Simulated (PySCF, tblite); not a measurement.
# Si₂₄H₃₄: electronic excitations, NMR shifts

Wanted: electronic excitations, NMR shifts for Si₂₄H₃₄.

Computed with tblite 0.8.0 and PySCF 2.14.0 and routines of our own; the level stands in each step. Atoms count from 0.

## 1. The starting structure

58 atoms, charge 0, multiplicity 1; geometry from: force field, distance geometry or constructed start.

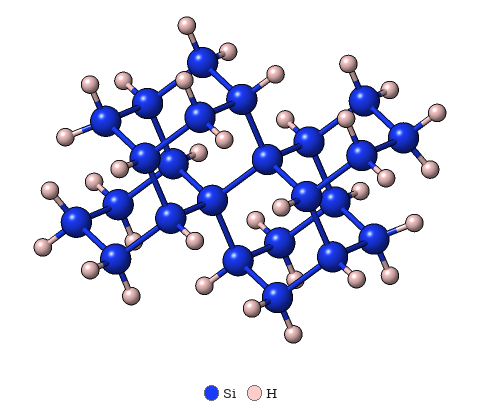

The starting geometry (silicon blue, hydrogen pink).

## 2. Relaxing the molecule with GFN2-xTB

The job: settings as JSON, then the geometry in Å.

```
{"job": {"kind": "relax", "xc": "GFN2-xTB", "basis": "xTB"}, "charge": 0, "multiplicity": 1}
Si    -3.389500    -0.680700    -2.038200
Si    -3.397600    -0.676300     3.387500
Si    -3.389200    -3.396700     0.679900
Si    -0.679600    -0.674500     0.672700
Si    -2.037600    -2.037800    -0.675500
Si    -4.755400    -2.037100     2.034000
Si    -0.678800     2.038300    -2.039900
Si    -2.033200     0.681600    -3.392900
Si    -3.391700     2.034500     0.678500
Si    -2.039400     3.393600    -0.677300
Si    -2.038700     0.677700     2.034500
Si    -4.754600     0.676900    -0.678900
Si     2.033200    -0.678200    -2.031600
Si     2.038800    -0.679500     3.391700
Si     2.034400    -3.389300     0.679100
Si     4.750200    -0.678300     0.685200
Si     3.394800    -2.034700    -0.678000
Si     0.677800    -2.040000     2.035600
Si     4.751500     2.038400    -2.034100
Si     3.397200     0.679800    -3.391700
Si     2.034300     2.040400     0.680400
Si     3.393500     3.395900    -0.679100
Si     3.397800     0.683500     2.043200
Si     0.674700     0.674600    -0.680400
H     -4.225300    -1.507700    -2.867100
H     -2.569100    -1.511200     4.228300
H     -4.225100     0.154800     4.225100
H     -2.563600    -4.225200     1.511500
H     -4.225200    -4.225400    -0.154500
H     -1.204100    -2.867600    -1.506900
H     -5.579900    -2.867400     2.866900
H     -5.874100    -1.395400     1.396900
H      0.151500     2.868100    -2.869900
H     -1.203100    -0.153800    -4.222100
H     -2.866800     1.512100    -4.229100
H     -4.225300     2.870200     1.507400
H     -2.868800     4.225900    -1.514400
H     -1.204300     4.228300     0.149900
H     -1.204100     1.506400     2.867900
H     -5.877000     0.042300    -0.037700
H     -5.583600     1.508000    -1.506500
H      1.211100    -1.515900    -2.864300
H      2.872900    -1.509300     4.222200
H      1.207800     0.152000     4.224000
H      2.864300    -4.224100     1.512700
H      1.203300    -4.224200    -0.155900
H      5.585900    -1.510200     1.509700
H      5.871900    -0.036300     0.041200
H      4.227400    -2.867600    -1.510100
H     -0.150600    -2.867300     2.870000
H      5.582600     2.860700    -2.864900
H      5.878800     1.398000    -1.397000
H      4.225400    -0.152900    -4.225700
H      2.559600     1.508700    -4.228800
H      1.205900     2.867100     1.511800
H      2.562500     4.228800    -1.509700
H      4.232400     4.220100     0.150600
H      4.228500     1.517900     2.867300
```

Command:

```sh
$ OMP_NUM_THREADS=4 python large_run.py task.json out
```

One launch serves the whole session: the jobs run in the order shown.

The program printed:

```text
step      E/eV     max force
  0   -1590.01319    1.266
  1   -1590.35131    0.621
  2   -1590.48338    0.424
  3   -1590.52773    0.434
  4   -1590.64145    0.453
  5   -1590.73787    0.477
  6   -1590.80821    0.289
  7   -1590.83497    0.259
  8   -1590.85499    0.214
  9   -1590.88460    0.278
 10   -1590.91589    0.371
 11   -1590.94171    0.379
 12   -1590.96187    0.315
 13   -1590.97851    0.195
 14   -1590.99235    0.193
 15   -1591.00280    0.152
 16   -1591.00944    0.160
 17   -1591.01509    0.130
 18   -1591.02148    0.102
 19   -1591.02741    0.135
 20   -1591.03230    0.151
 21   -1591.03658    0.129
 22   -1591.04029    0.081
 23   -1591.04323    0.074
 24   -1591.04565    0.075
 25   -1591.04817    0.091
 26   -1591.05149    0.100
 27   -1591.05546    0.091
 28   -1591.05892    0.089
 29   -1591.06139    0.071
 30   -1591.06358    0.070
 31   -1591.06619    0.091
 32   -1591.06920    0.088
 33   -1591.07182    0.082
 34   -1591.07359    0.071
 35   -1591.07494    0.054
 36   -1591.07623    0.060
 37   -1591.07735    0.052
 38   -1591.07830    0.047
 39   -1591.07925    0.043
 40   -1591.08049    0.064
 41   -1591.08220    0.076
 42   -1591.08419    0.095
 43   -1591.08605    0.091
 44   -1591.08754    0.075
 45   -1591.08867    0.049
 46   -1591.08952    0.045
 47   -1591.09024    0.051
 48   -1591.09100    0.065
 49   -1591.09200    0.081
 50   -1591.09327    0.083
 51   -1591.09457    0.067
 52   -1591.09553    0.047
 53   -1591.09621    0.046
 54   -1591.09676    0.046
 55   -1591.09733    0.040
 56   -1591.09801    0.049
 57   -1591.09880    0.050
 58   -1591.09963    0.041
 59   -1591.10039    0.047
 60   -1591.10102    0.039
 61   -1591.10157    0.041
 62   -1591.10212    0.040
 63   -1591.10267    0.037
 64   -1591.10322    0.041
 65   -1591.10380    0.043
 66   -1591.10447    0.047
 67   -1591.10525    0.038
 68   -1591.10597    0.040
 69   -1591.10650    0.036
 70   -1591.10687    0.024
 71   -1591.10717    0.024
 72   -1591.10742    0.022
 73   -1591.10763    0.024
 74   -1591.10784    0.024
 75   -1591.10809    0.025
 76   -1591.10839    0.033
 77   -1591.10871    0.032
 78   -1591.10895    0.023
 79   -1591.10910    0.018
```

Relaxation path:

```
step  energy from step 0 (eV)  largest force (eV/Å)
   0                   0.0000                1.2659
   1                  -0.3381                0.6208
   2                  -0.4702                0.4246
   3                  -0.5145                0.4340
   4                  -0.6283                0.4535
   5                  -0.7247                0.4767
   6                  -0.7950                0.2889
   7                  -0.8218                0.2586
   8                  -0.8418                0.2147
  14                  -0.9792                0.1939
  20                  -1.0191                0.1508
  26                  -1.0383                0.0994
  32                  -1.0560                0.0877
  38                  -1.0651                0.0475
  44                  -1.0744                0.0754
  50                  -1.0801                0.0821
  56                  -1.0848                0.0484
  62                  -1.0889                0.0398
  68                  -1.0928                0.0402
  75                  -1.0949                0.0251
  76                  -1.0952                0.0330
  77                  -1.0955                0.0313
  78                  -1.0958                0.0236
  79                  -1.0959                0.0180
```

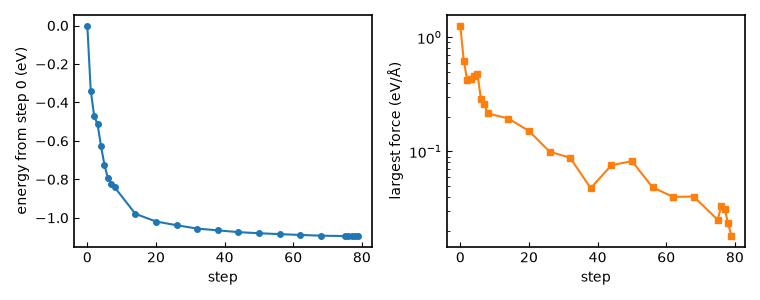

Energy and largest force along the relaxation.

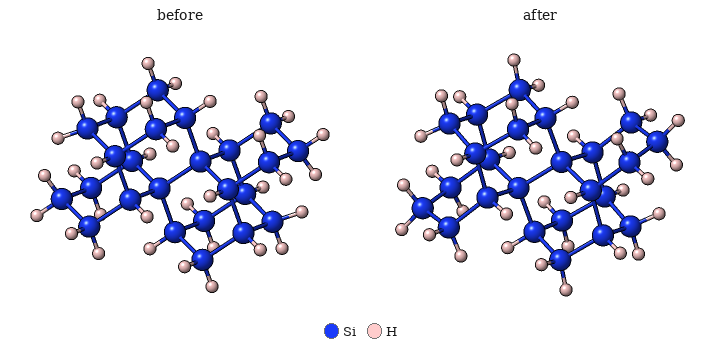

Before and after, at one scale.

Distances of close pairs at the start and the end, largest changes first:

```
    bond  before (Å)  after (Å)  change (Å)
Si3–Si23       2.342      2.406      +0.064
Si17–H49       1.438      1.481      +0.043
 Si6–H32       1.438      1.481      +0.043
Si20–H54       1.436      1.478      +0.043
Si22–H57       1.437      1.478      +0.041
Si12–H41       1.439      1.478      +0.039
 Si0–H24       1.439      1.478      +0.039
 Si4–H29       1.440      1.478      +0.038
```

The next job starts from the end point, and lists it.

## 3. Electronic excitations: TDDFT PBE0/6-31G*

The job: settings as JSON, then the geometry in Å.

```
{"job": {"kind": "uv", "basis": "6-31G*", "grid": 1, "kgrid": 0, "vcut": 1.5, "nstates": 6, "ntriplets": 2, "tda": false, "delta": ["ip_vertical"], "pop": true, "xc": "PBE0"}, "charge": 0, "multiplicity": 1}
Si    -3.413680    -0.584084    -2.129606
Si    -3.410485    -0.660891     3.439293
Si    -3.408995    -3.439847     0.661854
Si    -0.733467    -0.673891     0.674949
Si    -2.188370    -1.976785    -0.680362
Si    -4.571082    -2.348152     2.348047
Si    -0.655289     2.032583    -2.032493
Si    -1.942218     0.677631    -3.433297
Si    -3.414309     2.129829     0.583212
Si    -1.942551     3.433444    -0.678923
Si    -2.188999     0.680853     1.976847
Si    -4.739761     0.868084    -0.868344
Si     2.188567    -0.679912    -1.976705
Si     1.942454    -0.677081     3.434404
Si     1.943077    -3.433214     0.679102
Si     4.741396    -0.867043     0.868763
Si     3.414666    -2.129433    -0.582981
Si     0.655341    -2.031308     2.032765
Si     4.572276     2.348685    -2.348468
Si     3.410050     0.661706    -3.440412
Si     2.188977     1.977771     0.680479
Si     3.410562     3.440858    -0.662051
Si     3.414796     0.584523     2.130085
Si     0.732841     0.675117    -0.674497
H     -4.280676    -1.412108    -2.993251
H     -2.473360    -1.268383     4.398388
H     -4.302090     0.130654     4.300539
H     -2.471316    -4.397634     1.270630
H     -4.299737    -4.302127    -0.129661
H     -1.265044    -2.758508    -1.529770
H     -5.147535    -3.304133     3.304185
H     -5.765773    -1.739886     1.738573
H      0.259099     2.856162    -2.856326
H     -1.038689    -0.196554    -4.191436
H     -2.635677     1.433136    -4.487323
H     -4.282011     2.993661     1.410564
H     -2.636105     4.487288    -1.434441
H     -1.039824     4.191827     0.195704
H     -1.266617     1.531082     2.758596
H     -5.780393     0.135564    -0.136351
H     -5.521522     1.747176    -1.748652
H      1.266203    -1.530764    -2.757871
H      2.636452    -1.432946     4.488162
H      1.039040     0.198204     4.191789
H      2.637483    -4.486211     1.435549
H      1.039882    -4.191388    -0.195600
H      5.522582    -1.747227     1.748975
H      5.781288    -0.134176     0.135461
H      4.282464    -2.993316    -1.410663
H     -0.258899    -2.855295     2.856686
H      5.147530     3.304973    -3.305405
H      5.766910     1.739144    -1.739644
H      4.301448    -0.130492    -4.302063
H      2.471230     1.269816    -4.398074
H      1.266158     2.759612     1.530584
H      2.472178     4.398578    -1.270179
H      4.302156     4.302031     0.130019
H      4.282005     1.412332     2.994093
```

Level: TDDFT PBE0/6-31G*, vertical, gas phase, core orbitals frozen in the response, virtual orbitals cut by energy.

The program printed:

```text
start: PBE on a coarse grid of 56491 points
cycle   1  E = -6964.9423310720  dE =  1.167e+00  |g| = 3.047e-01  |ddm| = 7.422e+00
cycle   2  E = -6964.9604844198  dE = -1.815e-02  |g| = 2.050e-01  |ddm| = 9.549e-01
cycle   3  E = -6964.9682626374  dE = -7.778e-03  |g| = 1.566e-01  |ddm| = 7.878e-01
cycle   4  E = -6964.9780845839  dE = -9.822e-03  |g| = 3.086e-02  |ddm| = 3.814e-01
cycle   5  E = -6964.9783899773  dE = -3.054e-04  |g| = 1.556e-02  |ddm| = 1.004e-01
cycle   6  E = -6964.9784891015  dE = -9.912e-05  |g| = 3.858e-03  |ddm| = 4.058e-02
final grid: 217108 points
cycle   7  E = -6965.2101363508  dE = -1.590e-02  |g| = 3.519e-02  |ddm| = 5.679e-01
cycle   8  E = -6965.2097955135  dE =  3.408e-04  |g| = 4.547e-02  |ddm| = 2.058e-01
cycle   9  E = -6965.2105916483  dE = -7.961e-04  |g| = 1.031e-02  |ddm| = 1.250e-01
cycle  10  E = -6965.2106280190  dE = -3.637e-05  |g| = 4.477e-03  |ddm| = 3.016e-02
cycle  11  E = -6965.2106345493  dE = -6.530e-06  |g| = 5.559e-04  |ddm| = 1.058e-02
cycle  12  E = -6965.2106271459  dE =  7.403e-06  |g| = 2.903e-04  |ddm| = 1.897e-03
cycle  13  E = -6965.2106301668  dE = -3.021e-06  |g| = 5.160e-05  |ddm| = 7.646e-04
converged SCF energy = -6965.2106301668
Vertical ionisation energy (delta-SCF) = 8.0183 eV   <S^2> = 0.754

Static polarisability (au): isotropic 648.536, principal 559.504 635.613 750.491

Singlet excitations
state   eV       nm        f      main configurations
  1   4.7322    262.0   0.00000   H->L 0.97
  2   4.7348    261.9   0.00001   H-1->L 0.96
  3   4.7384    261.7   0.00968   H-1->L+1 0.91
  4   4.7899    258.8   0.05968   H->L+1 0.92
  5   4.9142    252.3   0.00331   H-1->L+2 0.67, H->L+3 0.27
  6   4.9341    251.3   0.00201   H->L+3 0.64, H-1->L+2 0.27

Triplet excitations (Tamm-Dancoff, eV): 4.3727 4.4250
```

Run time: 7 min. Hardware: 4 threads of Arm Neoverse N1, shared host; peak memory 3.5 GiB.

The orbitals next to the gap, with their largest atomic shares:

```
orbital     eV                           atoms
 HOMO−4  -7.54     Si17 7 %, Si6 7 %, Si14 7 %
 HOMO−3  -7.50     Si17 7 %, Si6 7 %, Si22 6 %
 HOMO−2  -7.26    Si23 12 %, Si3 12 %, Si6 8 %
 HOMO−1  -7.09  Si23 13 %, Si3 13 %, Si20 10 %
   HOMO  -7.06    Si23 18 %, Si3 18 %, Si6 8 %
   LUMO  -1.46   Si3 10 %, Si23 10 %, Si17 9 %
 LUMO+1  -1.42   Si23 17 %, Si3 17 %, Si19 4 %
 LUMO+2  -1.25     Si4 6 %, Si20 6 %, Si10 6 %
 LUMO+3  -1.22   Si23 12 %, Si3 12 %, Si12 8 %
```

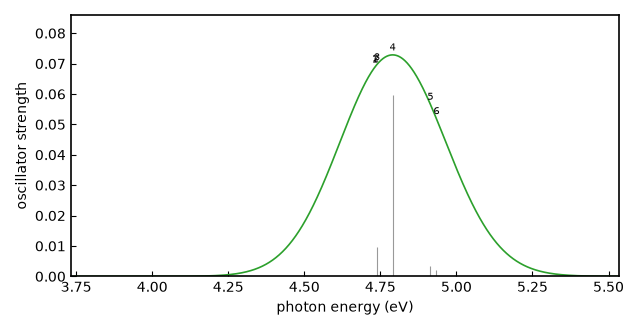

Absorption spectrum from the 6 singlet states computed; above the last one it falls off for lack of states. Lines are broadened to a width of 0.40 eV (Gaussian).

Further results of this job:

```
           property  computed
  dipole moment (D)      0.00
polarisability (Å³)     96.10
 HOMO–LUMO gap (eV)      5.61
      −ε(HOMO) (eV)      7.06
```

[end of part 1 of 2]
